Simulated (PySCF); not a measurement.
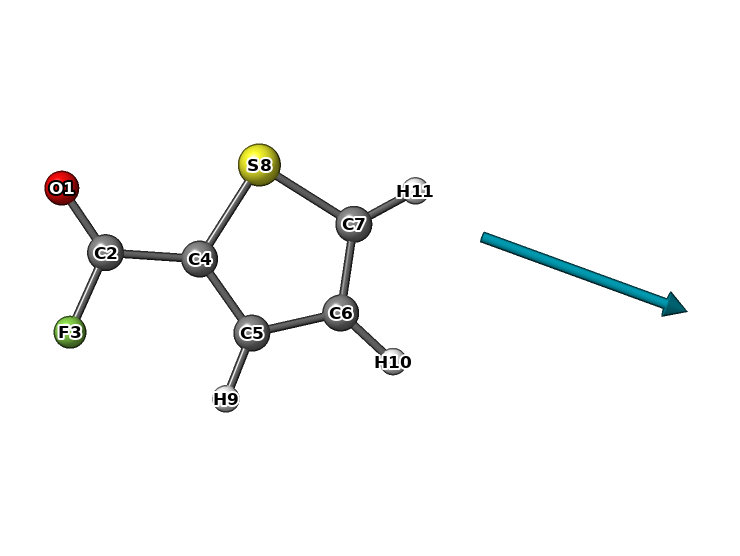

The arrow beside the molecule shows the direction of the dipole moment, from the negative to the positive end (its length means nothing). The computed structure is the end point of a PBE0-D3(BJ)/def2-SVP optimisation. No frequency run is at hand to confirm it as a minimum. Level of theory: PBE0/pcSseg-0, gas phase (PySCF 2.14.0).

How large is the dipole moment?

Answer. 4.47 D; it points from the side of O1 to the side of H10 (the outermost atoms at the two ends).

Time and hardware: the PBE0/pcSseg-0 NMR shielding run behind this (11 atoms in its input) took 6.8 s of wall time on one thread of Arm Neoverse V2, with a peak memory of 0.49 GiB. The host was shared, so the time is rough.
